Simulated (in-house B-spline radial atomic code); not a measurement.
# Pt: a fraction of an electron moved 4f → 5d, part 2 of 2

How does the exchange-only LDA energy of Pt change when part of an electron is moved 4f → 5d?

Calculated with an in-house B-spline radial atomic code; non-relativistic exchange-only LDA, spin-polarised. How does the exchange-only LDA energy of Pt change when part of an electron is moved 4f → 5d? The steps go on from the part before.

**6. 0.5 electron moved 4f → 5d**

Settings of the run:

```ini
Z = 78
electrons = 78.0
configuration = [Xe] 4f13.5 5d9.5 6s1
hamiltonian = nr
method = lda,
spin_polarised = True
```

Results of the run:

```text
{
  "status": "converged",
  "iterations": 11,
  "energy [hartree]": {"total": -17317.0531537, "kinetic": 17317.0532272, "nuclear": -41255.7338804, "coulomb": 6939.49636415, "xc": -317.86886469},
  "orbitals [hartree, bohr; first row names the columns]": [
    ["name", "occ", "eps", "<r>"],
    ["1s up", 1.0, -2613.2206, 0.019422],
    ["1s down", 1.0, -2613.2202, 0.019422],
    ["2s up", 1.0, -435.02919, 0.081854],
    ["2s down", 1.0, -435.02662, 0.081853],
    ["2p up", 3.0, -418.12362, 0.069164],
    ["2p down", 3.0, -418.12176, 0.069164],
    ["3s up", 1.0, -101.49807, 0.20691],
    ["3s down", 1.0, -101.47943, 0.20689],
    ["3p up", 3.0, -93.529668, 0.19715],
    ["3p down", 3.0, -93.512604, 0.19713],
    ["3d up", 5.0, -78.614127, 0.17228],
    ["3d down", 5.0, -78.601216, 0.17227],
    ["4s up", 1.0, -21.284241, 0.45628],
    ["4s down", 1.0, -21.259789, 0.45633],
    ["4p up", 3.0, -17.86869, 0.46067],
    ["4p down", 3.0, -17.844352, 0.46072],
    ["4d up", 5.0, -11.587267, 0.46959],
    ["4d down", 5.0, -11.562925, 0.46968],
    ["5s up", 1.0, -2.9618848, 1.0453],
    ["5s down", 1.0, -2.9454288, 1.0452],
    ["5p up", 3.0, -1.885179, 1.1411],
    ["5p down", 3.0, -1.8684502, 1.1403],
    ["4f up", 7.0, -3.2008319, 0.49865],
    ["4f down", 6.5, -3.1758217, 0.49892],
    ["5d up", 5.0, -0.25333971, 1.6443],
    ["5d down", 4.5, -0.23043227, 1.6183],
    ["6s up", 1.0, -0.14471726, 3.4335]
  ],
  "sum_r [bohr^k]": {"-1": 528.9197, "1": 46.91552, "2": 64.87875},
  "energy_minus_base [hartree]": 1.42822139
}
```

It took 0.26 s on 1 thread, shared host.

**7. 0.625 electron moved 4f → 5d**

Settings of the run:

```ini
Z = 78
electrons = 78.0
configuration = [Xe] 4f13.375 5d9.625 6s1
hamiltonian = nr
method = lda,
spin_polarised = True
```

Results of the run:

```text
{
  "status": "converged",
  "iterations": 11,
  "energy [hartree]": {"total": -17316.6821799, "kinetic": 17316.6822447, "nuclear": -41251.3335476, "coulomb": 6935.74605829, "xc": -317.776935208},
  "orbitals [hartree, bohr; first row names the columns]": [
    ["name", "occ", "eps", "<r>"],
    ["1s up", 1.0, -2613.278, 0.019422],
    ["1s down", 1.0, -2613.2776, 0.019422],
    ["2s up", 1.0, -435.0925, 0.081854],
    ["2s down", 1.0, -435.0899, 0.081854],
    ["2p up", 3.0, -418.18549, 0.069165],
    ["2p down", 3.0, -418.18367, 0.069164],
    ["3s up", 1.0, -101.57156, 0.20691],
    ["3s down", 1.0, -101.54853, 0.20689],
    ["3p up", 3.0, -93.602687, 0.19715],
    ["3p down", 3.0, -93.581625, 0.19713],
    ["3d up", 5.0, -78.685709, 0.17229],
    ["3d down", 5.0, -78.669971, 0.17227],
    ["4s up", 1.0, -21.343046, 0.4561],
    ["4s down", 1.0, -21.313075, 0.45616],
    ["4p up", 3.0, -17.926891, 0.46044],
    ["4p down", 3.0, -17.897105, 0.46052],
    ["4d up", 5.0, -11.644411, 0.46923],
    ["4d down", 5.0, -11.614739, 0.46935],
    ["5s up", 1.0, -2.9750636, 1.0434],
    ["5s down", 1.0, -2.959697, 1.0435],
    ["5p up", 3.0, -1.8953547, 1.1385],
    ["5p down", 3.0, -1.8802174, 1.138],
    ["4f up", 7.0, -3.2564537, 0.49738],
    ["4f down", 6.375, -3.2261866, 0.49782],
    ["5d up", 5.0, -0.25638949, 1.636],
    ["5d down", 4.625, -0.23596405, 1.6101],
    ["6s up", 1.0, -0.14419988, 3.4346]
  ],
  "sum_r [bohr^k]": {"-1": 528.8633, "1": 46.938, "2": 64.84207},
  "energy_minus_base [hartree]": 1.79919525
}
```

It took 0.26 s on 1 thread, shared host.

**8. 0.75 electron moved 4f → 5d**

Settings of the run:

```ini
Z = 78
electrons = 78.0
configuration = [Xe] 4f13.25 5d9.75 6s1
hamiltonian = nr
method = lda,
spin_polarised = True
```

Results of the run:

```text
{
  "status": "converged",
  "iterations": 11,
  "energy [hartree]": {"total": -17316.3055898, "kinetic": 17316.3055917, "nuclear": -41246.9131052, "coulomb": 6931.98723673, "xc": -317.685313107},
  "orbitals [hartree, bohr; first row names the columns]": [
    ["name", "occ", "eps", "<r>"],
    ["1s up", 1.0, -2613.3356, 0.019422],
    ["1s down", 1.0, -2613.3352, 0.019422],
    ["2s up", 1.0, -435.15613, 0.081855],
    ["2s down", 1.0, -435.1535, 0.081854],
    ["2p up", 3.0, -418.24765, 0.069165],
    ["2p down", 3.0, -418.24588, 0.069165],
    ["3s up", 1.0, -101.64543, 0.20691],
    ["3s down", 1.0, -101.61797, 0.20689],
    ["3p up", 3.0, -93.676074, 0.19715],
    ["3p down", 3.0, -93.650986, 0.19713],
    ["3d up", 5.0, -78.757656, 0.17229],
    ["3d down", 5.0, -78.739072, 0.17227],
    ["4s up", 1.0, -21.401995, 0.45592],
    ["4s down", 1.0, -21.36648, 0.45599],
    ["4p up", 3.0, -17.985235, 0.46022],
    ["4p down", 3.0, -17.949977, 0.46031],
    ["4d up", 5.0, -11.701703, 0.46886],
    ["4d down", 5.0, -11.666678, 0.46902],
    ["5s up", 1.0, -2.98819, 1.0414],
    ["5s down", 1.0, -2.9739288, 1.0419],
    ["5p up", 3.0, -1.905493, 1.1358],
    ["5p down", 3.0, -1.8919534, 1.1358],
    ["4f up", 7.0, -3.3123021, 0.49613],
    ["4f down", 6.25, -3.2767371, 0.49672],
    ["5d up", 5.0, -0.25944744, 1.6279],
    ["5d down", 4.75, -0.24148818, 1.602],
    ["6s up", 1.0, -0.1436906, 3.4357]
  ],
  "sum_r [bohr^k]": {"-1": 528.8066, "1": 46.96044, "2": 64.8063},
  "energy_minus_base [hartree]": 2.17578528
}
```

It took 0.26 s on 1 thread, shared host.

**9. 0.875 electron moved 4f → 5d**

Settings of the run:

```ini
Z = 78
electrons = 78.0
configuration = [Xe] 4f13.125 5d9.875 6s1
hamiltonian = nr
method = lda,
spin_polarised = True
```

Results of the run:

```text
{
  "status": "converged",
  "iterations": 10,
  "energy [hartree]": {"total": -17315.9233597, "kinetic": 17315.9234477, "nuclear": -41242.4734326, "coulomb": 6928.22064442, "xc": -317.594019261},
  "orbitals [hartree, bohr; first row names the columns]": [
    ["name", "occ", "eps", "<r>"],
    ["1s up", 1.0, -2613.3935, 0.019422],
    ["1s down", 1.0, -2613.3931, 0.019422],
    ["2s up", 1.0, -435.22004, 0.081856],
    ["2s down", 1.0, -435.2174, 0.081855],
    ["2p up", 3.0, -418.3101, 0.069166],
    ["2p down", 3.0, -418.30837, 0.069165],
    ["3s up", 1.0, -101.71965, 0.20691],
    ["3s down", 1.0, -101.68774, 0.20689],
    ["3p up", 3.0, -93.74982, 0.19715],
    ["3p down", 3.0, -93.720676, 0.19713],
    ["3d up", 5.0, -78.829957, 0.17229],
    ["3d down", 5.0, -78.808509, 0.17227],
    ["4s up", 1.0, -21.461077, 0.45573],
    ["4s down", 1.0, -21.419996, 0.45583],
    ["4p up", 3.0, -18.043711, 0.45999],
    ["4p down", 3.0, -18.002959, 0.46011],
    ["4d up", 5.0, -11.759134, 0.46849],
    ["4d down", 5.0, -11.718732, 0.46869],
    ["5s up", 1.0, -3.001259, 1.0395],
    ["5s down", 1.0, -2.9881185, 1.0403],
    ["5p up", 3.0, -1.9155888, 1.1332],
    ["5p down", 3.0, -1.9036534, 1.1335],
    ["4f up", 7.0, -3.3683677, 0.4949],
    ["4f down", 6.125, -3.3274639, 0.49563],
    ["5d up", 5.0, -0.26250964, 1.62],
    ["5d down", 4.875, -0.24700118, 1.5941],
    ["6s up", 1.0, -0.14318825, 3.4369]
  ],
  "sum_r [bohr^k]": {"-1": 528.7497, "1": 46.9828, "2": 64.77121},
  "energy_minus_base [hartree]": 2.55801539
}
```

It took 0.23 s on 1 thread, shared host.

**10. 1 electron moved 4f → 5d**

Settings of the run:

```ini
Z = 78
electrons = 78.0
configuration = [Xe] 4f13 5d10 6s1
hamiltonian = nr
method = lda,
spin_polarised = True
```

Results of the run:

```text
{
  "status": "converged",
  "iterations": 10,
  "energy [hartree]": {"total": -17315.5354659, "kinetic": 17315.5355029, "nuclear": -41238.0134032, "coulomb": 6924.44547533, "xc": -317.503040914},
  "orbitals [hartree, bohr; first row names the columns]": [
    ["name", "occ", "eps", "<r>"],
    ["1s up", 1.0, -2613.4517, 0.019422],
    ["1s down", 1.0, -2613.4513, 0.019422],
    ["2s up", 1.0, -435.28427, 0.081856],
    ["2s down", 1.0, -435.28162, 0.081856],
    ["2p up", 3.0, -418.37285, 0.069166],
    ["2p down", 3.0, -418.37117, 0.069166],
    ["3s up", 1.0, -101.79425, 0.20691],
    ["3s down", 1.0, -101.75785, 0.20688],
    ["3p up", 3.0, -93.823936, 0.19715],
    ["3p down", 3.0, -93.790708, 0.19712],
    ["3d up", 5.0, -78.902625, 0.1723],
    ["3d down", 5.0, -78.878293, 0.17227],
    ["4s up", 1.0, -21.520303, 0.45555],
    ["4s down", 1.0, -21.473631, 0.45566],
    ["4p up", 3.0, -18.102331, 0.45976],
    ["4p down", 3.0, -18.05606, 0.4599],
    ["4d up", 5.0, -11.816715, 0.46812],
    ["4d down", 5.0, -11.770913, 0.46836],
    ["5s up", 1.0, -3.0142807, 1.0376],
    ["5s down", 1.0, -3.0022755, 1.0387],
    ["5p up", 3.0, -1.9256518, 1.1306],
    ["5p down", 3.0, -1.915326, 1.1313],
    ["4f up", 7.0, -3.4246619, 0.49368],
    ["4f down", 6.0, -3.3783777, 0.49455],
    ["5d up", 5.0, -0.26558271, 1.6121],
    ["5d down", 5.0, -0.25251008, 1.5863],
    ["6s up", 1.0, -0.14269441, 3.4381]
  ],
  "sum_r [bohr^k]": {"-1": 528.6925, "1": 47.00514, "2": 64.7371},
  "energy_minus_base [hartree]": 2.94590924
}
```

It took 0.23 s on 1 thread, shared host.

**11. Results**

This closing draws on all 2 parts.

| fraction | energy change (eV) | less the straight line (eV) | level 4f down (eV) | level 5d down (eV) | sum of <r²> (bohr²) |
| --- | --- | --- | --- | --- | --- |
| 0 | 0.0000 | 0.0000 | -80.987 | -5.666 | 65.035 |
| 0.125 | 9.4901 | -0.5302 | -82.338 | -5.817 | 64.994 |
| 0.25 | 19.1303 | -0.9103 | -83.693 | -5.969 | 64.955 |
| 0.375 | 28.9213 | -1.1395 | -85.053 | -6.120 | 64.916 |
| 0.5 | 38.8639 | -1.2173 | -86.419 | -6.270 | 64.879 |
| 0.625 | 48.9586 | -1.1428 | -87.789 | -6.421 | 64.842 |
| 0.75 | 59.2061 | -0.9156 | -89.165 | -6.571 | 64.806 |
| 0.875 | 69.6071 | -0.5348 | -90.545 | -6.721 | 64.771 |
| 1 | 80.1623 | 0.0000 | -91.930 | -6.871 | 64.737 |

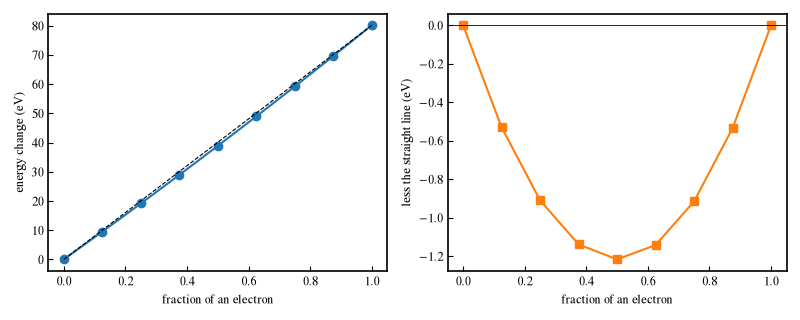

Energy against the fraction, with the straight line between the ends (left), and the difference from it (right).

What this shows: From fraction 0 to 1 the energy changes by 80.162 eV. It sags under the straight line by up to 1.22 eV (at 0.5). Slater's transition state, the slope from the orbital energies at fraction 0.5 (Janak's theorem), gives 80.148 eV for the whole step.
